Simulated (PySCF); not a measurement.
# C2H7BCl2S: NMR shielding calculation

C2H7BCl2S, computed with GIAO KT3/pcSseg-1 NMR shielding, non-relativistic, gas phase (PySCF 2.14.0).

The geometry comes from this level: GFN2-xTB, MD frame at 7933.5 fs, 220 K. Figures and captions count atoms from 1; the log counts them from 0 in places.

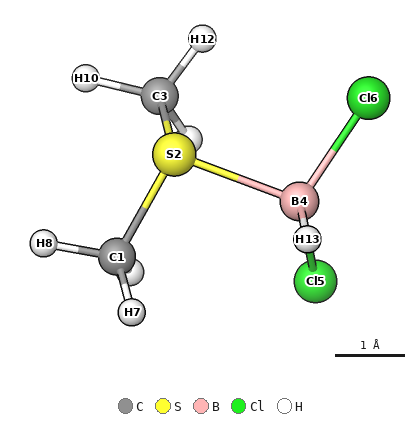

*The structure (ball-and-stick view, seen at a tilt; atoms are numbered from 1 in the order of the input).*

Bond lengths as drawn: B–Cl 1.83 to 1.95 Å, B–H 1.18 Å, B–S 1.96 Å, C–H 1.06 to 1.12 Å and C–S 1.76 to 1.79 Å.

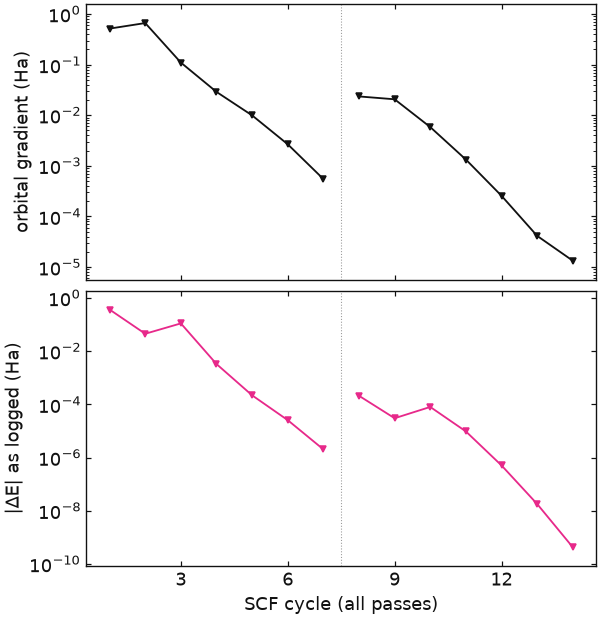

*Convergence of the self-consistent field: orbital gradient and size of the energy change against the SCF cycle. The dotted line marks the change from a coarse to the final integration grid.*

The first 7 cycles use a coarse grid, the final grid takes over at cycle 8, and the field converges after 14 cycles in all.

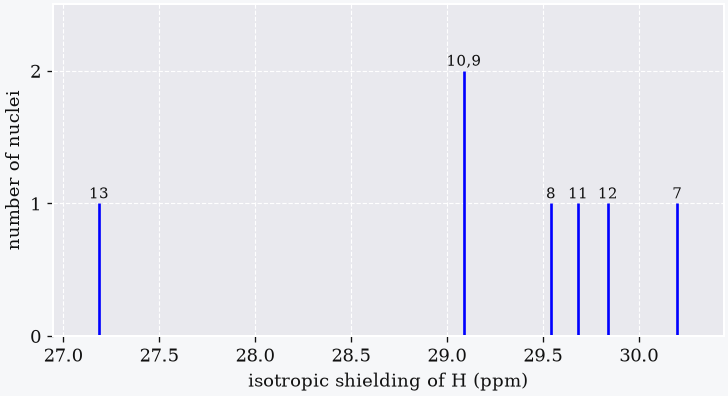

*Isotropic shieldings of the hydrogen nuclei in this fixed geometry, labelled by atom number; shielding grows to the right, so chemical shift grows to the left.*

The least shielded is H13 (27.2 ppm), the most shielded H7 (30.2 ppm).

These pictures come from the run below.

Input file
```
{"job": {"kind": "nmr", "xc": "KT3", "basis": "pcSseg-1", "pop": false}, "charge": 0, "multiplicity": 1}
C     -0.074559    -2.061187     1.728646
S      1.332501    -1.830273     0.688472
C      1.150064    -0.081768     0.349026
B      0.661798    -2.754913    -0.909399
Cl    -1.197774    -2.241424    -1.225333
Cl     1.759866    -2.141013    -2.242136
H     -0.386721    -3.068454     1.848926
H      0.204971    -1.709906     2.733596
H     -0.883865    -1.402649     1.351501
H      1.377057     0.455566     1.304905
H      0.184833     0.020313    -0.079458
H      1.861473     0.099836    -0.410653
H      0.793127    -3.899636    -0.662779
```

The first line tells a small driver script what to run in PySCF; the rest is the geometry in Å.

Command:
```bash
OMP_NUM_THREADS=1 python <driver script> task.json out
```

Output
```
coarse grid: 12472 points
cycle   1  E = -1434.5057548521  dE =  3.686e-01  |g| = 5.173e-01  |ddm| = 3.171e+00
cycle   2  E = -1434.4603691697  dE =  4.539e-02  |g| = 6.659e-01  |ddm| = 1.489e+00
cycle   3  E = -1434.5716682942  dE = -1.113e-01  |g| = 1.102e-01  |ddm| = 9.118e-01
cycle   4  E = -1434.5749742596  dE = -3.306e-03  |g| = 2.900e-02  |ddm| = 1.806e-01
cycle   5  E = -1434.5751945584  dE = -2.203e-04  |g| = 9.946e-03  |ddm| = 4.162e-02
cycle   6  E = -1434.5752202482  dE = -2.569e-05  |g| = 2.669e-03  |ddm| = 1.378e-02
cycle   7  E = -1434.5752222937  dE = -2.045e-06  |g| = 5.487e-04  |ddm| = 3.736e-03
final grid: 106472 points
cycle   8  E = -1434.6163648895  dE = -2.117e-04  |g| = 2.357e-02  |ddm| = 5.808e-02
cycle   9  E = -1434.6163345837  dE =  3.031e-05  |g| = 2.070e-02  |ddm| = 4.596e-02
cycle  10  E = -1434.6164151187  dE = -8.053e-05  |g| = 5.843e-03  |ddm| = 3.307e-02
cycle  11  E = -1434.6164247914  dE = -9.673e-06  |g| = 1.332e-03  |ddm| = 8.080e-03
cycle  12  E = -1434.6164253027  dE = -5.113e-07  |g| = 2.559e-04  |ddm| = 1.791e-03
cycle  13  E = -1434.6164253208  dE = -1.813e-08  |g| = 4.126e-05  |ddm| = 3.254e-04
cycle  14  E = -1434.6164253213  dE = -4.297e-10  |g| = 1.331e-05  |ddm| = 5.529e-05
converged SCF energy = -1434.6164253213

GIAO shielding tensors (ppm)
atom      isotropic    diamagn.    paramagn.     s11        s22        s33       span
  0 C      159.450     253.822     -94.373    141.669    153.924    182.757     41.088
  1 S      535.469    1058.513    -523.044    436.647    549.765    619.995    183.348
  2 C      164.716     252.218     -87.502    145.790    162.729    185.629     39.839
  3 B       95.988     186.002     -90.014     83.021     99.255    105.688     22.667
  4 Cl     890.961    1150.612    -259.651    761.312    898.654   1012.916    251.604
  5 Cl     881.851    1149.945    -268.095    747.547    885.242   1012.763    265.215
  6 H       30.201      29.528       0.672     25.276     27.430     37.896     12.620
  7 H       29.543      29.687      -0.145     24.146     26.705     37.777     13.632
  8 H       29.089      30.961      -1.872     24.553     29.065     33.650      9.097
  9 H       29.088      29.979      -0.891     24.073     26.309     36.882     12.808
 10 H       29.684      32.664      -2.980     24.071     30.818     34.162     10.091
 11 H       29.839      30.996      -1.157     23.657     29.162     36.699     13.042
 12 H       27.187      27.713      -0.527     25.467     25.879     30.214      4.747
```

Summary

- outcome: converged
- total energy: −1434.616425 hartree
- HOMO: −6.65 eV
- LUMO: −1.11 eV
- dipole moment: 6.09 D
- isotropic shielding, C: 159.4 to 164.7 ppm
- isotropic shielding, S: 535.5 ppm
- isotropic shielding, B: 96.0 ppm
- isotropic shielding, Cl: 881.9 to 891.0 ppm
- isotropic shielding, H: 27.2 to 30.2 ppm
- hardware: 1 CPU thread, shared host
- wall time: 34 s
- peak memory: 0.64 GiB

Hardware: one thread of Arm Neoverse N1. The machine was shared with other jobs.
